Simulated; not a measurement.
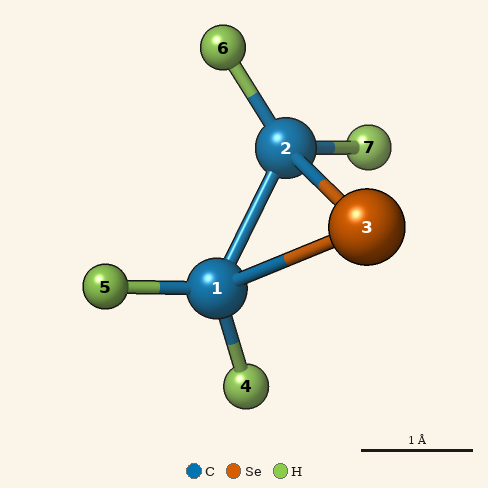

Figure made from data computed with an electronic-structure code.

Orthographic view with a scale bar. Geometry: moved along internal coordinates away from the minimum.

Write Cartesian coordinates in Å in the frame of the picture: x to the right, y up, z towards the viewer, origin at the mean of the atomic positions.

```xyz
7
C2H4Se
C   -0.38  -0.63   0.11
C    0.24   0.64  -0.27
Se   0.98  -0.07   1.40
H   -0.12  -1.52  -0.45
H   -1.39  -0.61   0.50
H   -0.33   1.55  -0.14
H    0.99   0.65  -1.14
```

Cost: the run behind this (7 atoms in its input) took 1.8 s (wall time) on 2 threads (processor not recorded). The program was a development build.
